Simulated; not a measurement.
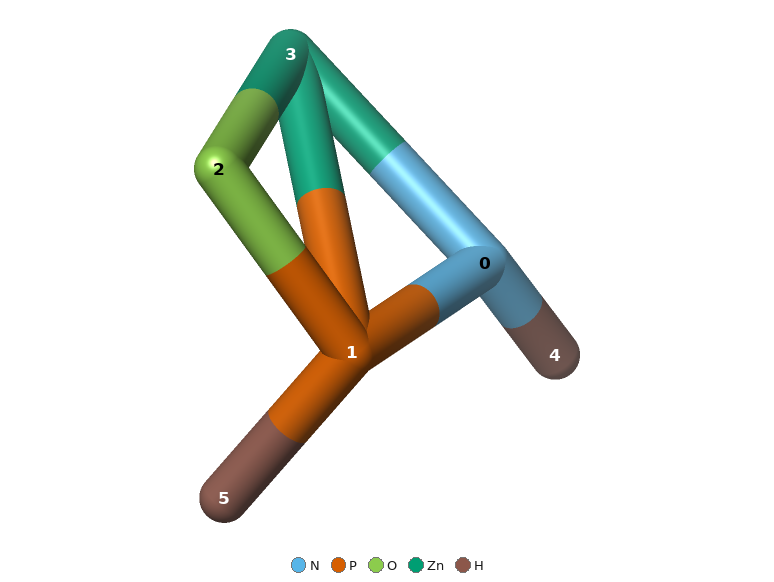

The picture shows the input geometry. Atoms are numbered from 0, in the order of the input.

Input file:

```yaml
crystal:
  periodic: [false, false, false]
  atoms:
    - {symbol: N, position_ang: [-0.773065, 0.467785, -0.436127]}
    - {symbol: P, position_ang: [0.065491, 0.066853, 0.951292]}
    - {symbol: O, position_ang: [0.303151, -1.458773, 0.658097]}
    - {symbol: Zn, position_ang: [-0.142053, -1.199980, -1.263461]}
    - {symbol: H, position_ang: [-0.818869, 1.432197, -0.743584]}
    - {symbol: H, position_ang: [1.365345, 0.691917, 0.833783]}
basis:
  gaussian: {orbitals: def2-SVP}
hamiltonian: {xc: {name: BLYP}}
md: {timestep: 0.5 fs, n_steps: 30, ensemble: nve, temperature: 500, initial_velocities: maxwell_boltzmann, seed: 520}
```

It was started with:

```sh
dft run in.yaml --threads 2 --pin off --events-out ev --progress --plain --max-ram 4352MiB
```

What the program printed (its end):

```
mean field -61265.78964070 eV, -2251.4762418518 hartree, gradient 2.1e-5 eV, S^2 0.000000; 2 other end points of the search recorded, 0 dependent functions left out
the calculation of the forces begins
reference -61265.78994845 eV, -2251.4762531617 hartree; 31, 31 occupied and 56, 56 virtual orbitals, 996 factors
md step    30: t =    15.00 fs  T =   121.3 K  F+E_penalty+E_count = -61265.78964070 eV  E_kin = 0.062705 eV  conserved = -61265.72693557 eV  (50 SCF iters)
Total energy: -61265.78994845 eV, -2251.4762531617 hartree
Atom 0 at    -0.820800     0.501605    -0.521786 Å, force     0.462492    -0.237688     1.290941 eV/Å
Atom 1 at     0.098516     0.078379     0.965194 Å, force    -2.114592    -0.595900    -0.572106 eV/Å
Atom 2 at     0.277344    -1.542691     0.659467 Å, force     0.064657     1.179575    -0.104915 eV/Å
Atom 3 at    -0.134488    -1.191623    -1.251604 Å, force    -0.277992    -0.086375    -0.477408 eV/Å
Atom 4 at    -1.247571     1.446044    -0.693840 Å, force     0.596220    -0.711119     0.030173 eV/Å
Atom 5 at     1.361535     0.643816     0.756348 Å, force     1.269216     0.451506    -0.166685 eV/Å
Dipole moment:    -0.002731     0.198358    -0.499951 e Å
```

Self-consistency was reached.

The calculation behind this (6 atoms in its input) took 39 s of wall time on 2 threads of Arm Neoverse V2. The host was shared, and the program was a development build.
